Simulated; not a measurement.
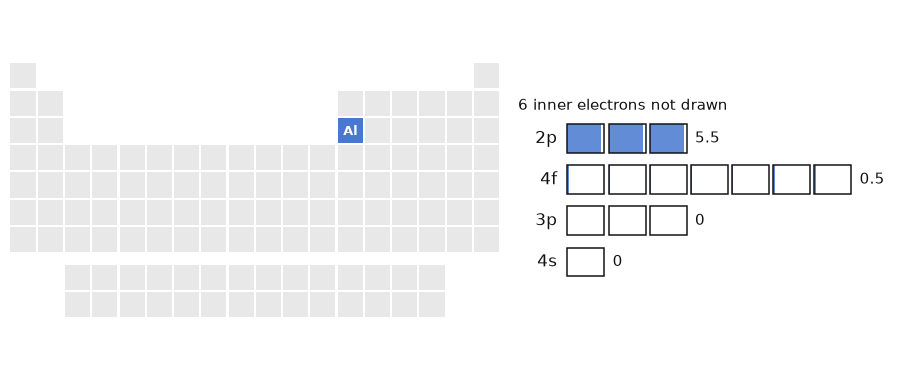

Fig. 1: Left, the place of aluminium in the periodic table; right, the outer shells as the input fills them: a box for each of the 2l + 1 orbitals, shaded by the share of the shell that is filled, with the electron count at the right.

## Run report: Al⁺, atomic calculation

- system: Al⁺, configuration [He] 2s2 2p5.5 3s2 4f0.5 3p0 4s0.
- method: scalar-relativistic Kohn-Sham, HCTH/407, spin-polarised, spherical densities, finite nucleus (a radial solver)

### Input file
```
Z 13
configuration [He] 2s2 2p5.5 3s2 4f0.5 3p0 4s0
relativity scalar-relativistic
functional hcth_407
spin polarised
nucleus finite rms 3.061 fm
c 137.035999084
```

Energies in input and log are in hartree, lengths in bohr (the nuclear radius in fm).

Hardware: 1 CPU thread, shared host.

### The program's output
```
1s      1   1.0000         -56.45977239
2s      1   1.0000          -4.82448865
2p      1   3.0000          -3.42463862
3s      1   1.0000          -0.71192432
4f      1   0.5000          -0.08076360
3p      1   0.0000          -0.78483713
4s      1   0.0000          -0.34534264
1s      2   1.0000         -56.43401658
2s      2   1.0000          -4.76885157
2p      2   2.5000          -3.36118314
3s      2   1.0000          -0.70943885
4f      2   0.0000          -0.13958839
3p      2   0.0000          -0.78483713
4s      2   0.0000          -0.34534264
Etot -241.08279159485096
Ekin 241.3996081703429
Encl -568.4881872943829
Eh 103.92858566488981
Exc -17.922798135700745
err 0.022000389741892556
it 170
```

### What the run reported

| quantity | value |
| --- | --- |
| outcome | not converged |
| total energy | −241.082792 hartree |
| kinetic energy | 241.399608 hartree |
| electron–nucleus energy | −568.488187 hartree |
| Hartree energy | 103.928586 hartree |
| exchange–correlation energy | −17.922798 hartree |
| SCF iterations | 170 |
| wall time | 1.1 s |

### Diagnosis

The run did not meet its convergence test in 170 iterations, so its last values are not results.
